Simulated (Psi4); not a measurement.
Excited-state calculation, with input and output: BH2O (part 1 of 3)

BH2O, multiplicity 2, computed with EOM-CCSD/6-31+G*, UHF (Psi4 1.11).

The geometry comes from this level: PBE0-D4/def2-TZVP.

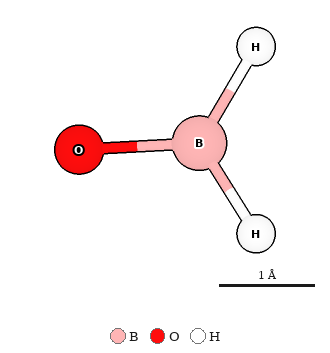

Figure 1. The input geometry (ball-and-stick view, seen at a tilt).

Input (calc.in):
```
memory 1.6 GB

molecule {
  0 2
  B     -0.001100    -0.010300    -0.015100
  O      1.025300    -0.340800     0.676900
  H     -1.052600    -0.587700     0.151600
  H      0.083900     0.878500    -0.833600
  symmetry c1
}

set {
  reference uhf
  scf_type pk
  freeze_core true
  roots_per_irrep [4]
}

energy("eom-ccsd/6-31+G*")
print_variables()
```

Run as:
```bash
psi4 -i calc.in -o calc.out -n 1
```

Output:
```
Psi4 1.11 release

   => Loading Basis Set <=

    Name: 6-31+G*
    Role: ORBITAL
    Keyword: BASIS

         ---------------------------------------------------------
                                   SCF
                              UHF Reference
                        1 Threads,   1525 MiB Core
         ---------------------------------------------------------

  ==> Geometry <==

    Molecular point group: c1
    Full point group: C1

    Geometry (in Angstrom), charge = 0, multiplicity = 2:

       Center              X                  Y                   Z               Mass
    ------------   -----------------  -----------------  -----------------  -----------------
         B           -0.532156672254     0.171347513245    -0.358774196609    11.009305360000
         O            0.494243327746    -0.159152486755     0.333225803391    15.994914619570
         H           -1.583656672254    -0.406052486755    -0.192074196609     1.007825032230
         H           -0.447156672254     1.060147513245    -1.177274196609     1.007825032230

  Running in c1 symmetry.

  Rotational constants: A =      7.58240  B =      1.18840  C =      1.02738 [cm^-1]
  Rotational constants: A = 227314.51332  B =  35627.23288  C =  30799.92896 [MHz]
  Nuclear repulsion =   25.066185915136671

  Charge       = 0
  Multiplicity = 2
  Electrons    = 15
  Nalpha       = 8
  Nbeta        = 7

  ==> Algorithm <==

  SCF Algorithm Type is PK.
  DIIS enabled.
  MOM disabled.
  Fractional occupation disabled.
  Guess Type is SAD.
  Energy threshold   = 1.00e-08
  Density threshold  = 1.00e-08
  Integral threshold = 1.00e-12

  ==> Primary Basis <==

  Basis Set: 6-31+G*
    Blend: 6-31+G*
    Number of shells: 20
    Number of basis functions: 42
    Number of Cartesian functions: 42
    Spherical Harmonics?: false
    Max angular momentum: 2

  ==> Integral Setup <==

  Using in-core PK algorithm.
   Calculation information:
      Number of atoms:                   4
      Number of AO shells:              20
      Number of primitives:             42
      Number of atomic orbitals:        42
      Number of basis functions:        42

      Integral cutoff                 1.00e-12
      Number of threads:                 1

  Performing in-core PK
  Using 816312 doubles for integral storage.
  We computed 22155 shell quartets total.
  Whereas there are 22155 unique shell quartets.

  ==> DiskJK: Disk-Based J/K Matrices <==

    J tasked:                  Yes
    K tasked:                  Yes
    wK tasked:                  No
    Memory [MiB]:             1144
    Schwarz Cutoff:          1E-12

  Minimum eigenvalue in the overlap matrix is 4.3253480684E-03.
  Reciprocal condition number of the overlap matrix is 6.3179006325E-04.
    Using symmetric orthogonalization.

  ==> Pre-Iterations <==

  SCF Guess: Superposition of Atomic Densities via on-the-fly atomic UHF (no occupation information).

   -------------------------
    Irrep   Nso     Nmo
   -------------------------
     A         42      42
   -------------------------
    Total      42      42
   -------------------------

  ==> Iterations <==

                        Total Energy        Delta E     RMS |[F,P]|

   @UHF iter SAD:   -99.63506241845056   -9.96351e+01   0.00000e+00
   @UHF iter   1:  -100.52251476959428   -8.87452e-01   1.18739e-02 ADIIS/DIIS
   @UHF iter   2:  -100.56120114048733   -3.86864e-02   1.26347e-02 ADIIS/DIIS
   @UHF iter   3:  -100.67109601650441   -1.09895e-01   2.07384e-03 ADIIS/DIIS
   @UHF iter   4:  -100.69020768336665   -1.91117e-02   1.36425e-03 ADIIS/DIIS
   @UHF iter   5:  -100.70229035977832   -1.20827e-02   4.99568e-04 ADIIS/DIIS
   @UHF iter   6:  -100.70335045958511   -1.06010e-03   3.26993e-04 ADIIS/DIIS
   @UHF iter   7:  -100.70371791688365   -3.67457e-04   6.70146e-05 DIIS
   @UHF iter   8:  -100.70373041858998   -1.25017e-05   3.50148e-05 DIIS
   @UHF iter   9:  -100.70373417297432   -3.75438e-06   1.62899e-05 DIIS
   @UHF iter  10:  -100.70373471465312   -5.41679e-07   7.45395e-06 DIIS
   @UHF iter  11:  -100.70373486929378   -1.54641e-07   9.91256e-07 DIIS
   @UHF iter  12:  -100.70373487376432   -4.47054e-09   5.59308e-07 DIIS
   @UHF iter  13:  -100.70373487511210   -1.34779e-09   1.25355e-07 DIIS
   @UHF iter  14:  -100.70373487516083   -4.87290e-11   1.87111e-08 DIIS
   @UHF iter  15:  -100.70373487516193   -1.09424e-12   5.14019e-09 DIIS
  Energy and wave function converged.

  ==> Post-Iterations <==

   @Spin Contamination Metric:   1.766527098E-02
   @S^2 Expected:                7.500000000E-01
   @S^2 Observed:                7.676652710E-01
   @S   Expected:                5.000000000E-01
   @S   Observed:                5.000000000E-01

    Orbital Energies [Eh]
    ---------------------

    Alpha Occupied:

       1A    -20.669664     2A     -7.629465     3A     -1.435161
       4A     -0.738258     5A     -0.718763     6A     -0.617339
       7A     -0.605341     8A     -0.483273

    Alpha Virtual:

       9A      0.058195    10A      0.068716    11A      0.077828
      12A      0.084367    13A      0.180299    14A      0.266260
      15A      0.281419    16A      0.294427    17A      0.302211
      18A      0.319125    19A      0.414843    20A      0.439095
      21A      0.708731    22A      0.723951    23A      0.808943
      24A      1.123652    25A      1.137138    26A      1.158279
      27A      1.367820    28A      1.383576    29A      1.415242
      30A      1.435641    31A      1.539093    32A      1.594521
      33A      1.761207    34A      1.920562    35A      2.064645
      36A      2.148937    37A      2.282295    38A      2.629737
      39A      2.669470    40A      3.268244    41A      3.837850
      42A      4.319522

    Beta Occupied:

       1A    -20.629185     2A     -7.634019     3A     -1.289512
       4A     -0.699857     5A     -0.585234     6A     -0.549765
       7A     -0.520251

    Beta Virtual:

       8A      0.050910     9A      0.059735    10A      0.069149
      11A      0.078269    12A      0.084903    13A      0.176707
      14A      0.266821    15A      0.299608    16A      0.312825
      17A      0.323271    18A      0.325252    19A      0.441266
      20A      0.457076    21A      0.707521    22A      0.717786
      23A      0.813947    24A      1.130752    25A      1.152772
      26A      1.188107    27A      1.384505    28A      1.434242
      29A      1.443484    30A      1.529233    31A      1.537527
      32A      1.621597    33A      1.786741    34A      1.963638
      35A      2.150694    36A      2.211925    37A      2.299100
      38A      2.640252    39A      2.721477    40A      3.291998
      41A      3.836069    42A      4.355759

    Final Occupation by Irrep:
              A
    DOCC [     7 ]
    SOCC [     1 ]
    NA   [     8 ]
    NB   [     7 ]

  @UHF Final Energy:  -100.70373487516193

   => Energetics <=

    Nuclear Repulsion Energy =             25.0661859151366713
    One-Electron Energy =                -186.7347547428201437
    Two-Electron Energy =                  60.9648339525215661
    Total Energy =                       -100.7037348751619277

  UHF NO Occupations:
  HONO-2 :    6  A 1.9973452
  HONO-1 :    7  A 1.9964123
  HONO-0 :    8  A 1.0000000
  LUNO+0 :    9  A 0.0035877
  LUNO+1 :   10  A 0.0026548
  LUNO+2 :   11  A 0.0015424
  LUNO+3 :   12  A 0.0006754

Computation Completed

Properties will be evaluated at   0.000000,   0.000000,   0.000000 [a0]

Properties computed using the SCF density matrix

 Multipole Moments:

 ------------------------------------------------------------------------------------
     Multipole            Electronic (a.u.)      Nuclear  (a.u.)        Total (a.u.)
 ------------------------------------------------------------------------------------

 L = 1.  Multiply by 2.5417464519 to convert [e a0] to [Debye]
 Dipole X            :          1.0619193           -1.3939566           -0.3320374
 Dipole Y            :         -0.3421929            0.4490229            0.1068301
 Dipole Z            :          0.7161976           -0.9399742           -0.2237767
 Magnitude           :                                                    0.4144122

 ------------------------------------------------------------------------------------

	total time  =          0 seconds =       0.00 minutes
 MINTS: Wrapper to libmints.

   Calculation information:
      Number of threads:                 1
      Number of atoms:                   4
      Number of AO shells:              20
      Number of SO shells:              20
      Number of primitives:             42
      Number of atomic orbitals:        42
      Number of basis functions:        42

      Number of irreps:                  1
      Integral cutoff                 1.00e-12
      Number of functions per irrep: [  42 ]

 OEINTS: Overlap, kinetic, potential, dipole, and quadrupole integrals
         stored in file 35.

      Computing two-electron integrals...done
      Computed 377592 non-zero two-electron integrals.
        Stored in file 33.

	Wfn Parameters:
	--------------------
	Wavefunction         = CCSD
	Number of irreps     = 1
	Number of MOs        = 42
	Number of active MOs = 40
	AO-Basis             = NONE
	Semicanonical        = false
	Reference            = UHF
	Print Level          = 1

	IRREP	# MOs	# FZDC	# DOCC	# SOCC	# VIRT	# FZVR
	-----	-----	------	------	------	------	------
	 A	   42	    2	    5	    1	    34	    0
	Transforming integrals...
	IWL integrals will be deleted.
	(OO|OO)...
	Presorting SO-basis two-electron integrals.
	Sorting File: SO Ints (nn|nn) nbuckets = 1
	Constructing frozen core operators
	Starting AA/AB first half-transformation.
	Sorting AA/AB half-transformed integrals.
	Starting BB first half-transformation.
	Sorting BB half-transformed integrals.
	First half integral transformation complete.
	Starting AA second half-transformation.
	Starting AB second half-transformation.
	Starting BB second half-transformation.
	Two-electron integral transformation complete.
	(OO|OV)...
	Starting AA second half-transformation.
	Starting AB second half-transformation.
	Starting BB second half-transformation.
	Two-electron integral transformation complete.
	(OO|VV)...
	Starting AA second half-transformation.
	Starting AB second half-transformation.
	Starting BB second half-transformation.
	Two-electron integral transformation complete.
	(OV|OO)...
	Starting AA/AB first half-transformation.
	Sorting AA/AB half-transformed integrals.
	Starting BB first half-transformation.
	Sorting BB half-transformed integrals.
	First half integral transformation complete.
	Starting AA second half-transformation.
	Starting AB second half-transformation.
	Starting BB second half-transformation.
	Two-electron integral transformation complete.
	(OV|OV)...
	Starting AA second half-transformation.
	Starting AB second half-transformation.
	Starting BB second half-transformation.
	Two-electron integral transformation complete.
	(OV|VV)...
	Starting AA second half-transformation.
	Starting AB second half-transformation.
	Starting BB second half-transformation.
	Two-electron integral transformation complete.
	(VV|OO)...
	Starting AA/AB first half-transformation.
	Sorting AA/AB half-transformed integrals.
	Starting BB first half-transformation.
	Sorting BB half-transformed integrals.
	First half integral transformation complete.
	Starting AA second half-transformation.
	Starting AB second half-transformation.
	Starting BB second half-transformation.
	Two-electron integral transformation complete.
	(VV|OV)...
	Starting AA second half-transformation.
	Starting AB second half-transformation.
	Starting BB second half-transformation.
	Two-electron integral transformation complete.
	(VV|VV)...
	Starting AA second half-transformation.
	Starting AB second half-transformation.
	Starting BB second half-transformation.
	Two-electron integral transformation complete.
	Frozen core energy     =    -92.89958236739193

	Size of irrep 0 of <AB|CD> integrals:      0.315 (MW) /      2.518 (MB)
	Total:                                     0.315 (MW) /      2.518 (MB)

	Size of irrep 0 of <ab|cd> integrals:      0.354 (MW) /      2.832 (MB)
	Total:                                     0.354 (MW) /      2.832 (MB)

	Size of irrep 0 of <Ab|Cd> integrals:      1.416 (MW) /     11.329 (MB)
	Total:                                     1.416 (MW) /     11.329 (MB)

	Size of irrep 0 of <IA|BC> integrals:      0.236 (MW) /      1.887 (MB)
	Total:                                     0.236 (MW) /      1.887 (MB)

	Size of irrep 0 of <ia|bc> integrals:      0.214 (MW) /      1.715 (MB)
	Total:                                     0.214 (MW) /      1.715 (MB)

	Size of irrep 0 of <Ia|Bc> integrals:      0.250 (MW) /      1.999 (MB)
	Total:                                     0.250 (MW) /      1.999 (MB)

	Size of irrep 0 of <iA|bC> integrals:      0.202 (MW) /      1.618 (MB)
	Total:                                     0.202 (MW) /      1.618 (MB)

	Size of irrep 0 of tIjAb amplitudes:       0.036 (MW) /      0.286 (MB)
	Total:                                     0.036 (MW) /      0.286 (MB)

	Nuclear Rep. energy          =     25.06618591513667
	SCF energy                   =   -100.70373487516193
	One-electron energy          =    -57.49792308177292
	Two-electron (AA) energy     =      6.25503414916058
	Two-electron (BB) energy     =      3.84894019489541
	Two-electron (AB) energy     =     14.52361031481064
	Two-electron energy          =     24.62758465886663
	Reference energy             =   -100.70373487516156

	total time  =          0 seconds =       0.00 minutes
            **************************
            *                        *
            *        CCENERGY        *
            *                        *
            **************************

    Nuclear Rep. energy (wfn)     =   25.066185915136671
    SCF energy          (wfn)     = -100.703734875161928
    Reference energy    (file100) = -100.703734875161558

    Input parameters:
    -----------------
    Wave function   =     CCSD
    Reference wfn   =     UHF
    Brueckner       =     No
    Memory (Mbytes) =     1600.0
    Maxiter         =     50
    R_Convergence   =     1.0e-07
    E_Convergence   =     1.0e-06
    Restart         =     Yes
    DIIS            =     Yes
    AO Basis        =     NONE
    ABCD            =     NEW
    Cache Level     =     2
    Cache Type      =     LRU
    Print Level     =     1
    Num. of threads =     1
    # Amps to Print =     10
    Print MP2 Amps? =     No
    Analyze T2 Amps =     No
    Print Pair Ener =     No
    Local CC        =     No
    SCS-MP2         =     False
    SCSN-MP2        =     False
    SCS-CCSD        =     False
```

The Psi4 run behind this (4 atoms in its input) took 9.6 s on one thread of Intel Xeon Platinum 8581C (Emerald Rapids). The host was shared, so the time is rough.
